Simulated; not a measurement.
# AlZnBSiNH$_{5}$: single-point calculation

- system: AlZnBSiNH$_{5}$
- method: RKS B97M-V/def2-TZVPP

The geometry comes from this level: PBE0-D4/def2-TZVP.

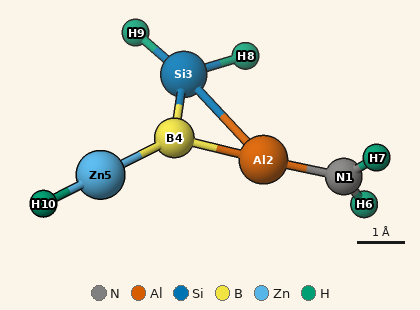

Figure 1. The input geometry (ball-and-stick view, seen at a tilt; atoms are numbered from 1 in the order of the input). Sticks mark near contacts.

## Input file
```yaml
crystal:
  periodic: [true, true, true]
  atoms:
    - {symbol: N, position_ang: [-2.579875, 0.858734, -0.018315]}
    - {symbol: Al, position_ang: [-0.869585, 0.480621, -0.193059]}
    - {symbol: Si, position_ang: [0.926593, -1.230314, 1.055432]}
    - {symbol: B, position_ang: [1.028231, -0.002590, -0.321733]}
    - {symbol: Zn, position_ang: [2.491239, 0.568172, -1.566124]}
    - {symbol: H, position_ang: [-3.332489, 0.339331, -0.442351]}
    - {symbol: H, position_ang: [-2.953302, 1.586898, 0.570269]}
    - {symbol: H, position_ang: [-0.323606, -1.496292, 1.841187]}
    - {symbol: H, position_ang: [1.988703, -2.119819, 1.610012]}
    - {symbol: H, position_ang: [3.624082, 1.015249, -2.535319]}
basis:
  gaussian: {orbitals: def2-TZVPP}
hamiltonian: {xc: {name: B97M-V}}
accuracy: high
scf: {lower_state_search: full}
output: {forces: true}
```

Run on 4 threads of Intel Xeon @ 2.50GHz, 15 GiB of memory available, shared host.

Run as:
```bash
dft run in.yaml --threads 4 --pin off --events-out ev --progress --plain --max-ram 10444MiB
```

## What the program printed
```
Error: YAML parse error: error: line 2 column 3: crystal: missing field `lattice` (a structure is typed as `lattice` and `atoms`, a molecule's as `atoms` in Å alone, or read from a run's directory, `checkpoint`)
 --> <input>:2:3
  |
1 | crystal:
2 |   periodic: [true, true, true]
  |   ^ crystal: missing field `lattice` (a structure is typed as `lattice` and `atoms`, a molecule's as `atoms` in Å alone, or read from a run's directory, `checkpoint`)
3 |   atoms:
4 |     - {symbol: N, position_ang: [-2.579875, 0.858734, -0.018315]}
  |
```

## Outcome

```csv
quantity,value
outcome,refused by the program
```

## What went wrong

This input holds a deliberate fault: periodic. The program refused the input: “YAML parse error: error: line 2 column 3: crystal: missing field `lattice` (a structure is typed as `lattice` and `atoms`, a molecule's as `atoms` in Å alone, or read from a run's directory, `checkpoint`) --> <input>:2:3 | 1 | crystal: 2 | periodic: [true, true, true] | ^ crystal: missing field `lattice` (a structure …”

The run behind this (10 atoms in its input) lasted 0.05 s of wall time on 4 threads of Intel Xeon Platinum 8175M. The machine was shared, and the program was a development build.
